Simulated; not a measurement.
## Geometry relaxation, with input and output: C$_{2}$H$_{7}$AlO (part 2 of 2)

Continued. System: C$_{2}$H$_{7}$AlO. Method: RKS PBE0-D4/def2-TZVP.

Geometry of the input (Å):
```
Al -0.6053  0.6213  -0.4269
C  -0.0224  -0.3130  -2.0312
C  -1.9341  -0.0653  0.8322
O  -0.0039  2.2095  -0.2390
H  0.0947  -1.3873  -1.8628
H  -0.7570  -0.1976  -2.8358
H  0.9267  0.0812  -2.4032
H  -2.9348  0.2968  0.5708
H  -1.7408  0.2560  1.8600
H  -1.9821  -1.1581  0.8262
H  -0.2694  2.7805  0.4795
```

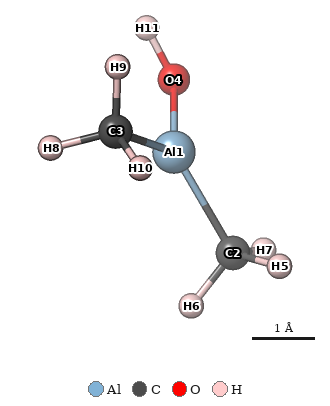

*The geometry at step 19 of the log (ball-and-stick view, seen at a tilt; atoms are numbered from 1 in the order of the input).*

## Trajectory as extended XYZ, continued
```
11
Properties=species:S:1:pos:R:3:forces:R:3 step=9 energy=-10828.24244
Al   -0.6371    0.6413   -0.4486    0.0007  -0.0009  -0.0010
C    -0.0249   -0.3090   -2.0318   -0.0009   0.0013   0.0019
C    -1.9531   -0.0556    0.8160   -0.0003   0.0003  -0.0008
O     0.0293    2.1930   -0.2146    0.0004   0.0006   0.0011
H     0.2068   -1.3560   -1.8143    0.0021   0.0006  -0.0003
H    -0.8007   -0.3166   -2.8053   -0.0004  -0.0020   0.0010
H     0.8638    0.1561   -2.4644   -0.0008   0.0004  -0.0023
H    -2.9570    0.3067    0.5671    0.0000   0.0001  -0.0002
H    -1.7508    0.2576    1.8443   -0.0006  -0.0001   0.0003
H    -1.9977   -1.1482    0.8002   -0.0009   0.0002   0.0002
H    -0.2071    2.7548    0.5211    0.0008  -0.0005   0.0001
11
Properties=species:S:1:pos:R:3:forces:R:3 step=10 energy=-10828.24271
Al   -0.6306    0.6391   -0.4443   -0.0142   0.0167  -0.0113
C    -0.0248   -0.3085   -2.0317    0.0089  -0.0034  -0.0069
C    -1.9587   -0.0526    0.8109    0.0074  -0.0037   0.0018
O     0.0409    2.1882   -0.2054    0.0059  -0.0106   0.0024
H     0.2542   -1.3426   -1.8047   -0.0022   0.0168  -0.0092
H    -0.8228   -0.3593   -2.7815    0.0170  -0.0034   0.0138
H     0.8335    0.1838   -2.4962   -0.0206  -0.0128   0.0086
H    -2.9587    0.3153    0.5544    0.0032   0.0005  -0.0007
H    -1.7627    0.2582    1.8411   -0.0018  -0.0002   0.0001
H    -2.0089   -1.1450    0.7933   -0.0014   0.0009   0.0007
H    -0.1899    2.7475    0.5339   -0.0021  -0.0007   0.0007
11
Properties=species:S:1:pos:R:3:forces:R:3 step=11 energy=-10828.23540 accepted=F
Al   -0.6327    0.6445   -0.4472    0.0771   0.0202   0.0608
C    -0.0257   -0.3069   -2.0324    0.0231  -0.1240  -0.2822
C    -1.9748   -0.0437    0.7960   -0.0184   0.0157  -0.0238
O     0.0821    2.1703   -0.1733   -0.0321  -0.0461  -0.0300
H     0.3839   -1.3009   -1.7729   -0.1317   0.3285  -0.1166
H    -0.8755   -0.4836   -2.7215    0.3507   0.0340   0.2179
H     0.7488    0.2577   -2.5799   -0.2701  -0.2256   0.1709
H    -2.9678    0.3355    0.5270    0.0003  -0.0128   0.0179
H    -1.7891    0.2607    1.8301    0.0033   0.0073  -0.0112
H    -2.0360   -1.1355    0.7731    0.0023   0.0081  -0.0093
H    -0.1416    2.7260    0.5709   -0.0044  -0.0053   0.0055
11
Properties=species:S:1:pos:R:3:forces:R:3 step=12 energy=-10828.24217 accepted=F
Al   -0.6338    0.6411   -0.4471    0.0465  -0.0449   0.0477
C    -0.0248   -0.3099   -2.0303   -0.0093   0.0047  -0.0175
C    -1.9551   -0.0539    0.8127   -0.0212   0.0158  -0.0108
O     0.0471    2.1845   -0.2017   -0.0141   0.0171  -0.0056
H     0.2602   -1.3436   -1.8097   -0.0082   0.0237   0.0123
H    -0.8257   -0.3617   -2.7762    0.0113  -0.0088  -0.0123
H     0.8283    0.1884   -2.4964   -0.0045  -0.0047  -0.0065
H    -2.9507    0.3193    0.5470   -0.0280  -0.0075   0.0148
H    -1.7674    0.2580    1.8441    0.0108   0.0033  -0.0127
H    -2.0125   -1.1459    0.7958    0.0096   0.0066  -0.0080
H    -0.1941    2.7478    0.5315    0.0072  -0.0052  -0.0014
11
Properties=species:S:1:pos:R:3:forces:R:3 step=13 energy=-10828.24282
Al   -0.6330    0.6407   -0.4460   -0.0005   0.0004  -0.0006
C    -0.0253   -0.3083   -2.0317   -0.0046   0.0022  -0.0031
C    -1.9592   -0.0521    0.8103   -0.0022   0.0023  -0.0029
O     0.0438    2.1865   -0.2033    0.0020  -0.0005   0.0004
H     0.2585   -1.3402   -1.8033    0.0014   0.0025  -0.0004
H    -0.8230   -0.3649   -2.7807    0.0050  -0.0029   0.0038
H     0.8299    0.1862   -2.4982   -0.0027  -0.0013   0.0005
H    -2.9596    0.3155    0.5544    0.0013  -0.0011   0.0011
H    -1.7630    0.2588    1.8404    0.0005   0.0006   0.0009
H    -2.0092   -1.1444    0.7925   -0.0002  -0.0011  -0.0003
H    -0.1883    2.7462    0.5354   -0.0002  -0.0011   0.0005
11
Properties=species:S:1:pos:R:3:forces:R:3 step=14 energy=-10828.24291
Al   -0.6334    0.6414   -0.4464    0.0025  -0.0046   0.0026
C    -0.0259   -0.3079   -2.0319   -0.0062   0.0024   0.0004
C    -1.9610   -0.0509    0.8085   -0.0026   0.0022  -0.0015
O     0.0482    2.1844   -0.2000    0.0013   0.0027   0.0000
H     0.2720   -1.3350   -1.7999    0.0030  -0.0020   0.0029
H    -0.8274   -0.3789   -2.7752   -0.0028  -0.0021  -0.0016
H     0.8201    0.1939   -2.5064    0.0049   0.0032  -0.0029
H    -2.9609    0.3172    0.5520   -0.0018  -0.0001   0.0005
H    -1.7656    0.2596    1.8390    0.0008  -0.0002  -0.0001
H    -2.0118   -1.1432    0.7903    0.0007  -0.0002  -0.0002
H    -0.1829    2.7433    0.5397    0.0002  -0.0012   0.0002
11
Properties=species:S:1:pos:R:3:forces:R:3 step=15 energy=-10828.24064 accepted=F
Al   -0.6320    0.6445   -0.4463    0.0127  -0.0048   0.0211
C    -0.0301   -0.3048   -2.0331    0.0258  -0.1346  -0.1801
C    -1.9765   -0.0411    0.7941   -0.0046   0.0020   0.0063
O     0.0836    2.1678   -0.1731   -0.0090   0.0009  -0.0009
H     0.3889   -1.2909   -1.7722   -0.0857   0.2266  -0.0745
H    -0.8678   -0.4968   -2.7247    0.2072   0.0413   0.1530
H     0.7379    0.2603   -2.5787   -0.1445  -0.1286   0.0895
H    -2.9713    0.3342    0.5296   -0.0094   0.0036  -0.0022
H    -1.7888    0.2646    1.8275    0.0012  -0.0036  -0.0055
H    -2.0352   -1.1331    0.7713    0.0044   0.0043   0.0000
H    -0.1370    2.7194    0.5754    0.0019  -0.0071  -0.0067
11
Properties=species:S:1:pos:R:3:forces:R:3 step=16 energy=-10828.24302
Al   -0.6328    0.6416   -0.4462    0.0006   0.0003   0.0006
C    -0.0265   -0.3073   -2.0323   -0.0021   0.0076   0.0070
C    -1.9636   -0.0493    0.8063   -0.0012   0.0008  -0.0003
O     0.0533    2.1820   -0.1961    0.0012   0.0003  -0.0001
H     0.2893   -1.3278   -1.7956    0.0055  -0.0102   0.0033
H    -0.8332   -0.3964   -2.7674   -0.0101  -0.0023  -0.0071
H     0.8079    0.2035   -2.5175    0.0063   0.0049  -0.0034
H    -2.9631    0.3195    0.5489    0.0006   0.0001  -0.0003
H    -1.7689    0.2604    1.8371   -0.0002  -0.0003  -0.0001
H    -2.0150   -1.1416    0.7875   -0.0002   0.0001   0.0001
H    -0.1757    2.7397    0.5451   -0.0003  -0.0012   0.0002
11
Properties=species:S:1:pos:R:3:forces:R:3 step=17 energy=-10828.24300 accepted=F
Al   -0.6306    0.6420   -0.4450   -0.0009   0.0108   0.0022
C    -0.0285   -0.3057   -2.0333    0.0110  -0.0448  -0.0584
C    -1.9725   -0.0439    0.7985    0.0025  -0.0014   0.0013
O     0.0723    2.1731   -0.1819   -0.0023  -0.0070  -0.0004
H     0.3540   -1.3030   -1.7810   -0.0273   0.0786  -0.0300
H    -0.8557   -0.4604   -2.7386    0.0755   0.0095   0.0570
H     0.7626    0.2394   -2.5578   -0.0574  -0.0448   0.0314
H    -2.9691    0.3291    0.5362    0.0018   0.0010  -0.0013
H    -1.7821    0.2629    1.8309   -0.0013   0.0003   0.0001
H    -2.0281   -1.1360    0.7774   -0.0011   0.0004  -0.0003
H    -0.1506    2.7266    0.5644   -0.0004  -0.0026  -0.0014
11
Properties=species:S:1:pos:R:3:forces:R:3 step=18 energy=-10828.24320
Al   -0.6319    0.6418   -0.4457    0.0001   0.0032   0.0009
C    -0.0275   -0.3066   -2.0328    0.0000  -0.0028  -0.0037
C    -1.9679   -0.0467    0.8025    0.0002  -0.0001   0.0004
O     0.0624    2.1777   -0.1893    0.0001  -0.0017  -0.0002
H     0.3204   -1.3156   -1.7888    0.0002   0.0059  -0.0029
H    -0.8437   -0.4273   -2.7535    0.0049  -0.0006   0.0048
H     0.7859    0.2206   -2.5367   -0.0048  -0.0030   0.0016
H    -2.9660    0.3241    0.5428    0.0007   0.0006  -0.0008
H    -1.7752    0.2616    1.8341   -0.0006  -0.0001   0.0001
H    -2.0213   -1.1389    0.7826   -0.0005   0.0000   0.0000
H    -0.1636    2.7333    0.5544   -0.0003  -0.0014  -0.0002
11
Properties=species:S:1:pos:R:3:forces:R:3 step=19 energy=-10828.24332
Al   -0.6302    0.6415   -0.4446   -0.0007   0.0034   0.0010
C    -0.0282   -0.3060   -2.0331    0.0031  -0.0144  -0.0169
C    -1.9720   -0.0441    0.7990    0.0019  -0.0011   0.0019
O     0.0722    2.1727   -0.1820   -0.0012  -0.0019  -0.0010
H     0.3528   -1.3025   -1.7835   -0.0066   0.0245  -0.0089
H    -0.8535   -0.4589   -2.7379    0.0209   0.0025   0.0170
H     0.7620    0.2379   -2.5566   -0.0162  -0.0131   0.0086
H    -2.9680    0.3301    0.5364   -0.0010   0.0012  -0.0012
H    -1.7818    0.2624    1.8316   -0.0006  -0.0004  -0.0008
H    -2.0289   -1.1361    0.7776   -0.0002   0.0009  -0.0001
H    -0.1526    2.7271    0.5630    0.0006  -0.0016   0.0003
11
Properties=species:S:1:pos:R:3:forces:R:3 step=20 energy=-10828.24336
Al   -0.6305    0.6419   -0.4448    0.0017   0.0022   0.0026
C    -0.0284   -0.3058   -2.0332    0.0022  -0.0187  -0.0304
C    -1.9752   -0.0421    0.7965    0.0009  -0.0011   0.0007
O     0.0757    2.1708   -0.1793    0.0016  -0.0023   0.0042
H     0.3761   -1.2925   -1.7798   -0.0122   0.0367  -0.0118
H    -0.8591   -0.4818   -2.7269    0.0334   0.0042   0.0247
H     0.7451    0.2496   -2.5703   -0.0249  -0.0212   0.0157
H    -2.9700    0.3344    0.5325   -0.0001   0.0009  -0.0004
H    -1.7861    0.2631    1.8297   -0.0006  -0.0001  -0.0007
H    -2.0344   -1.1340    0.7740    0.0000   0.0008   0.0000
H    -0.1415    2.7206    0.5714   -0.0020  -0.0012  -0.0046
11
Properties=species:S:1:pos:R:3:forces:R:3 step=21 energy=-10828.24336 accepted=F
Al   -0.6278    0.6402   -0.4428    0.0037   0.0023   0.0027
C    -0.0288   -0.3056   -2.0335    0.0062  -0.0206  -0.0351
C    -1.9775   -0.0407    0.7949   -0.0017   0.0016  -0.0006
O     0.0875    2.1638   -0.1707   -0.0114   0.0091   0.0044
H     0.3953   -1.2839   -1.7792   -0.0143   0.0385  -0.0136
H    -0.8642   -0.4996   -2.7168    0.0370   0.0059   0.0291
H     0.7297    0.2593   -2.5824   -0.0282  -0.0249   0.0210
H    -2.9704    0.3397    0.5291    0.0006  -0.0011   0.0003
H    -1.7896    0.2624    1.8289    0.0003   0.0001  -0.0010
H    -2.0404   -1.1323    0.7707   -0.0006   0.0007  -0.0008
H    -0.1421    2.7206    0.5714    0.0084  -0.0115  -0.0063
11
Properties=species:S:1:pos:R:3:forces:R:3 step=22 energy=-10828.24345
Al   -0.6275    0.6400   -0.4424   -0.0093   0.0075  -0.0076
C    -0.0285   -0.3058   -2.0331    0.0051  -0.0101  -0.0144
C    -1.9762   -0.0415    0.7959    0.0038  -0.0023   0.0026
O     0.0796    2.1684   -0.1764    0.0020  -0.0021   0.0040
H     0.3856   -1.2881   -1.7810   -0.0044   0.0141  -0.0049
H    -0.8611   -0.4899   -2.7212    0.0131   0.0024   0.0138
H     0.7371    0.2538   -2.5761   -0.0108  -0.0083   0.0087
H    -2.9697    0.3375    0.5301    0.0020   0.0010  -0.0015
H    -1.7884    0.2628    1.8296   -0.0011  -0.0007   0.0005
H    -2.0379   -1.1332    0.7727   -0.0006   0.0001   0.0006
H    -0.1414    2.7202    0.5717    0.0004  -0.0017  -0.0019
11
Properties=species:S:1:pos:R:3:forces:R:3 step=23 energy=-10828.24350
Al   -0.6295    0.6411   -0.4438    0.0120  -0.0056   0.0069
C    -0.0290   -0.3056   -2.0335   -0.0024   0.0029  -0.0089
C    -1.9788   -0.0398    0.7941   -0.0040   0.0037  -0.0032
O     0.0878    2.1634   -0.1704   -0.0070   0.0029  -0.0029
H     0.4042   -1.2783   -1.7789   -0.0003  -0.0006   0.0045
H    -0.8640   -0.5088   -2.7123   -0.0002  -0.0016   0.0008
H     0.7222    0.2623   -2.5869   -0.0011   0.0015   0.0027
H    -2.9714    0.3411    0.5278   -0.0008  -0.0020   0.0019
H    -1.7912    0.2633    1.8281    0.0006   0.0009  -0.0008
H    -2.0423   -1.1314    0.7699   -0.0002   0.0003  -0.0016
H    -0.1364    2.7168    0.5756    0.0033  -0.0025   0.0007
11
Properties=species:S:1:pos:R:3:forces:R:3 step=24 energy=-10828.24354
Al   -0.6281    0.6404   -0.4429    0.0050  -0.0014   0.0021
C    -0.0292   -0.3055   -2.0336    0.0003  -0.0009  -0.0112
C    -1.9806   -0.0387    0.7927   -0.0020   0.0021  -0.0019
O     0.0902    2.1621   -0.1687   -0.0040   0.0011   0.0002
H     0.4177   -1.2719   -1.7776   -0.0025   0.0047   0.0011
H    -0.8669   -0.5219   -2.7052    0.0053  -0.0001   0.0049
H     0.7115    0.2688   -2.5948   -0.0050  -0.0028   0.0052
H    -2.9721    0.3441    0.5252    0.0006  -0.0013   0.0012
H    -1.7939    0.2634    1.8271    0.0002   0.0004  -0.0001
H    -2.0460   -1.1302    0.7677   -0.0002   0.0001  -0.0008
H    -0.1310    2.7134    0.5798    0.0023  -0.0019  -0.0007
11
Properties=species:S:1:pos:R:3:forces:R:3 step=25 energy=-10828.24357
Al   -0.6268    0.6397   -0.4420   -0.0006   0.0016  -0.0009
C    -0.0298   -0.3053   -2.0339    0.0041  -0.0099  -0.0188
C    -1.9840   -0.0364    0.7899   -0.0005   0.0007  -0.0008
O     0.0960    2.1587   -0.1644   -0.0014  -0.0006   0.0028
H     0.4442   -1.2586   -1.7748   -0.0094   0.0190  -0.0058
H    -0.8719   -0.5482   -2.6914    0.0194   0.0036   0.0135
H     0.6902    0.2813   -2.6101   -0.0142  -0.0128   0.0112
H    -2.9737    0.3499    0.5205    0.0014  -0.0007   0.0006
H    -1.7988    0.2637    1.8252   -0.0001  -0.0001   0.0003
H    -2.0530   -1.1276    0.7633    0.0000   0.0001  -0.0001
H    -0.1208    2.7069    0.5876    0.0013  -0.0010  -0.0020
11
Properties=species:S:1:pos:R:3:forces:R:3 step=26 energy=-10828.24358
Al   -0.6271    0.6399   -0.4423    0.0000   0.0010  -0.0005
C    -0.0298   -0.3053   -2.0339    0.0011  -0.0034  -0.0087
C    -1.9835   -0.0367    0.7902   -0.0002   0.0006  -0.0006
O     0.0950    2.1593   -0.1651   -0.0012  -0.0007   0.0018
H     0.4403   -1.2602   -1.7751   -0.0035   0.0075  -0.0017
H    -0.8708   -0.5447   -2.6934    0.0077   0.0009   0.0056
H     0.6930    0.2794   -2.6078   -0.0056  -0.0049   0.0048
H    -2.9735    0.3491    0.5213    0.0005  -0.0004   0.0004
H    -1.7980    0.2636    1.8254    0.0000  -0.0001   0.0001
H    -2.0520   -1.1280    0.7637    0.0000   0.0000  -0.0001
H    -0.1220    2.7077    0.5866    0.0010  -0.0003  -0.0012
11
Properties=species:S:1:pos:R:3:forces:R:3 step=27 energy=-10828.24359
Al   -0.6273    0.6401   -0.4425    0.0010   0.0002   0.0003
C    -0.0300   -0.3052   -2.0341   -0.0008  -0.0003  -0.0026
C    -1.9845   -0.0361    0.7894   -0.0002   0.0006  -0.0005
O     0.0968    2.1582   -0.1639   -0.0009  -0.0013   0.0006
H     0.4470   -1.2561   -1.7742   -0.0006   0.0017   0.0002
H    -0.8715   -0.5518   -2.6899    0.0018  -0.0002   0.0011
H     0.6872    0.2823   -2.6116   -0.0009  -0.0009   0.0010
H    -2.9742    0.3504    0.5204   -0.0001  -0.0002   0.0003
H    -1.7991    0.2637    1.8248    0.0000   0.0000   0.0000
H    -2.0537   -1.1273    0.7625    0.0001  -0.0001  -0.0001
H    -0.1191    2.7059    0.5887    0.0005   0.0006  -0.0003
11
Properties=species:S:1:pos:R:3:forces:R:3 step=28 energy=-10828.24360
Al   -0.6271    0.6400   -0.4423    0.0004   0.0006   0.0000
C    -0.0305   -0.3050   -2.0343   -0.0007  -0.0007   0.0004
C    -1.9862   -0.0351    0.7882   -0.0001   0.0002  -0.0001
O     0.1003    2.1561   -0.1613   -0.0011  -0.0015  -0.0005
H     0.4585   -1.2494   -1.7729   -0.0001   0.0008  -0.0005
H    -0.8730   -0.5638   -2.6839    0.0009   0.0002   0.0004
H     0.6773    0.2874   -2.6183    0.0000  -0.0003  -0.0003
H    -2.9751    0.3529    0.5187   -0.0002   0.0000   0.0000
H    -1.8011    0.2637    1.8239    0.0001   0.0000   0.0000
H    -2.0567   -1.1261    0.7603    0.0001  -0.0001   0.0000
H    -0.1149    2.7035    0.5917    0.0007   0.0009   0.0006
```

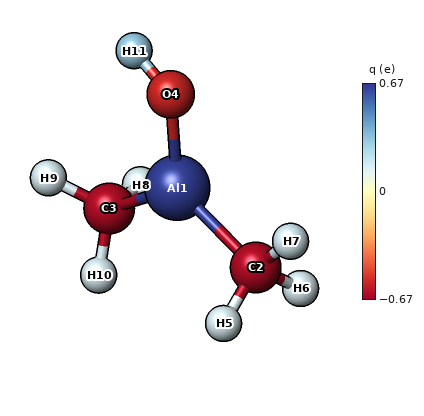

*Mulliken charges, as the colour of each atom (ball-and-stick view, seen at a tilt; atoms are numbered from 1 in the order of the input).*

By element: Al +0.64, C −0.63 to −0.62, O −0.55 and H +0.14 to +0.31 e.

## Results in brief

```csv
quantity,value
outcome,converged
total energy,−10828.2436 eV
mean-field energy,−10828.1039 eV
dispersion energy,−0.1397 eV
SCF solution under orbital rotations,stable
largest force (length of the vector) at the end,0.002 eV/Å
dipole moment,1.32 D
hardware,"8 threads of Arm Neoverse V1, 23 GiB of memory available, shared host"
wall time,32 s (CPU time 3.7 min)
peak memory,0.73 GiB
```
